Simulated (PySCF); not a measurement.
# C3H6O2, SMILES `COC.[C-]#[O+]`: electronic structure

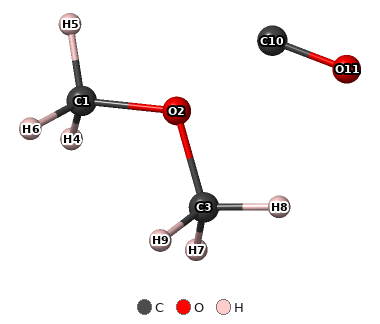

The molecule, with its atoms numbered as below. The pair's geometry is semi-empirical, so its contact may be too short or too long.

Geometry (Å), atoms numbered from 1:

```
C1      -1.5026    0.9342   -0.0913
O2      -0.5642    0.0046    0.3966
C3      -0.7544   -1.2932   -0.1102
H4      -1.4651    0.9992   -1.1842
H5      -1.2359    1.8963    0.3384
H6      -2.5172    0.6563    0.2160
H7      -0.7165   -1.3030   -1.2062
H8       0.0500   -1.9100    0.2866
H9      -1.7187   -1.7003    0.2149
C10      1.4495    0.7671   -0.1296
O11      2.1202   -0.1405    0.0185
```

Part 1: Bonding charge

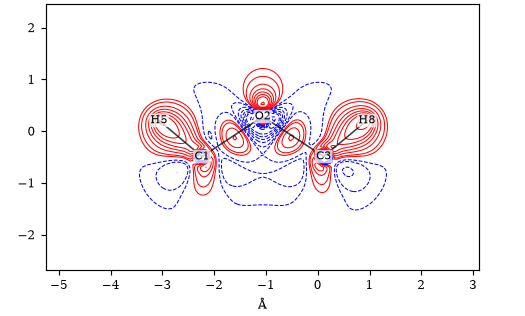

Deformation density (molecule less spherical, spin-averaged free atoms) in the plane of C1, O2, C3, H5 and H8; contours at ±0.05 to ±0.8 e/Å³; solid red lines: gain, dashed blue lines: loss.

Level of theory: TPSS/6-31+G* (PySCF), at a geometry from GFN2-xTB.

Question: Describe the bonding that the map shows.

Answer: C1–H5: +0.70 e/Å³ at the bond critical point (bond length 1.09 Å). C3–H8: +0.70 e/Å³ at the bond critical point (bond length 1.09 Å). O2–C3: +0.07 e/Å³ at the bond critical point (bond length 1.41 Å); up to 0.6 Å beside the axis the gain reaches +0.30 e/Å³. C1–O2: +0.06 e/Å³ at the bond critical point (bond length 1.41 Å); up to 0.6 Å beside the axis the gain reaches +0.30 e/Å³. In all, 2.3 electrons gather in the regions of gain relative to the promolecule. A small or negative value marks a very polar bond, one between electron-rich atoms, whose free-atom densities already overlap strongly, a long bond to a heavier atom, or a closed-shell contact such as a hydrogen bond.

Part 2: Bond critical points

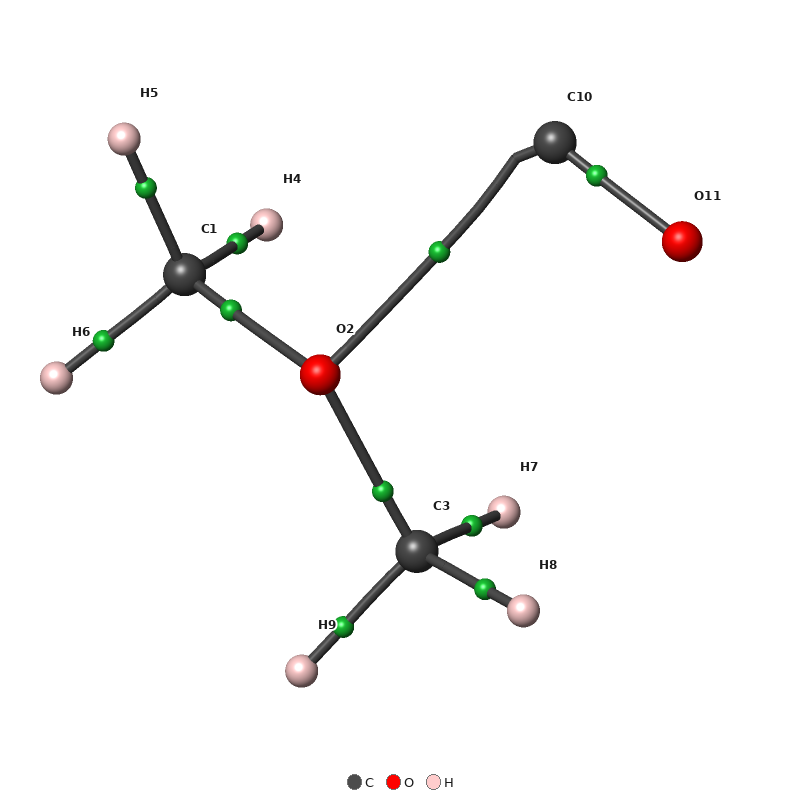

Molecular graph of the electron density (QTAIM): bond paths, bond critical points (green), ring points (magenta, if any); weak paths are dashed.

Question: How many critical points of each kind are there, and does the count close?

Answer: 11 nuclei, 10 bond, 0 ring and 0 cage critical points: 11 − 10 + 0 − 0 = 1, as the Poincaré–Hopf relation requires.

Question: What does the calculation give at each kind of bond critical point?

Answer:
```json
{"bond": "C10–O11", "length (Å)": "1.138", "ρ (a.u.)": "0.466", "∇²ρ (a.u.)": "+1.36", "ε": "0.01", "H (a.u.)": "−0.757"}
{"bond": "C1–H5", "length (Å)": "1.087", "ρ (a.u.)": "0.284", "∇²ρ (a.u.)": "−1.01", "ε": "0.04", "H (a.u.)": "−0.286"}
{"bond": "C3–H8", "length (Å)": "1.089", "ρ (a.u.)": "0.282", "∇²ρ (a.u.)": "−1.00", "ε": "0.04", "H (a.u.)": "−0.284"}
{"bond": "C1–H4", "length (Å)": "1.095", "ρ (a.u.)": "0.277", "∇²ρ (a.u.)": "−0.94", "ε": "0.04", "H (a.u.)": "−0.272"}
{"bond": "C1–H6", "length (Å)": "1.096", "ρ (a.u.)": "0.276", "∇²ρ (a.u.)": "−0.94", "ε": "0.04", "H (a.u.)": "−0.271"}
{"bond": "C3–H9", "length (Å)": "1.096", "ρ (a.u.)": "0.276", "∇²ρ (a.u.)": "−0.94", "ε": "0.04", "H (a.u.)": "−0.271"}
{"bond": "C3–H7", "length (Å)": "1.097", "ρ (a.u.)": "0.276", "∇²ρ (a.u.)": "−0.93", "ε": "0.04", "H (a.u.)": "−0.270"}
{"bond": "O2–C3", "length (Å)": "1.406", "ρ (a.u.)": "0.259", "∇²ρ (a.u.)": "−0.38", "ε": "0.03", "H (a.u.)": "−0.376"}
{"bond": "C1–O2", "length (Å)": "1.408", "ρ (a.u.)": "0.257", "∇²ρ (a.u.)": "−0.37", "ε": "0.02", "H (a.u.)": "−0.373"}
{"bond": "O2–C10", "length (Å)": "2.217", "ρ (a.u.)": "0.043", "∇²ρ (a.u.)": "+0.14", "ε": "0.04", "H (a.u.)": "0.000"}
```

Question: What kind of interaction is C1–H5?

Answer: Shared-shell (covalent): ρ = 0.284, ∇²ρ = −1.01, H = −0.286 a.u.

Part 3: Local ionisation energy

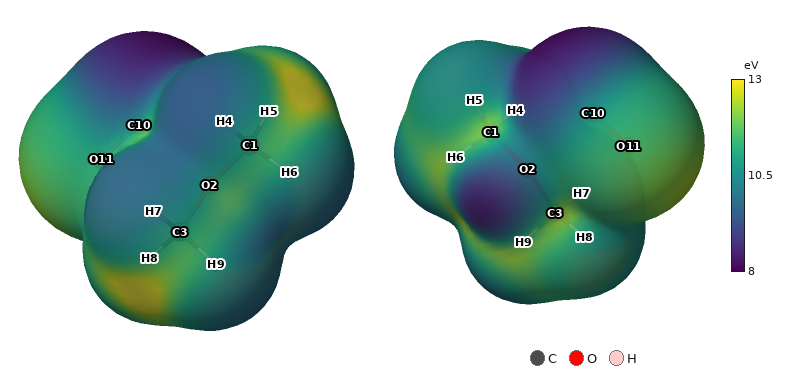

Average local ionisation energy on the surface of electron density 0.001 a.u. (back view left, front view right).

Question: Locate the minima of the map.

Answer: The lowest value is 8.1 eV, 2.0 Å from C10. Further minima include 8.3 eV, 1.9 Å from O2; 9.5 eV, 1.4 Å from H4; 10.4 eV, 1.3 Å from H8. For comparison, the highest occupied orbital lies at −6.2 eV.

Question: What volume does the surface enclose, and what is the dipole moment?

Answer: About 110 Å³; the dipole moment is 2.4 D.

The PySCF run shown took 14 s on 1 thread of Intel(R) Xeon(R) 6975P-C (Granite Rapids) (shared host).
